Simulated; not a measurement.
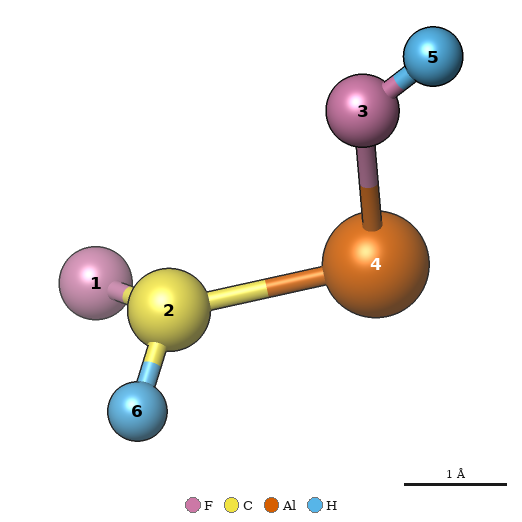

Orthographic view. Atoms fade into the background with distance from the viewer. The species has charge +1 and is a spin singlet. The geometry was computed by an optimisation with PBE-D4/def2-SVP. No frequency run is at hand to confirm it as a minimum.

Write a Z-matrix (Å, degrees) in the order of the atom numbers, with these reference atoms: 2 to 1; 3 to 2, 1; 4 to 3, 2, 1; 5 to 3, 4, 2; 6 to 2, 1, 4.

```
F  
C    1   1.299
F    2   3.047   1   124.6
Al   3   2.046   2    43.2   1   -96.5
H    3   0.953   4   128.9   2   177.4
H    2   1.127   1   108.5   4  -138.7
```

Run time: the calculation behind this (6 atoms in its input) took 57 s of wall time on 2 threads of Intel Xeon Platinum 8488C. The host was shared, and the program was a development build.
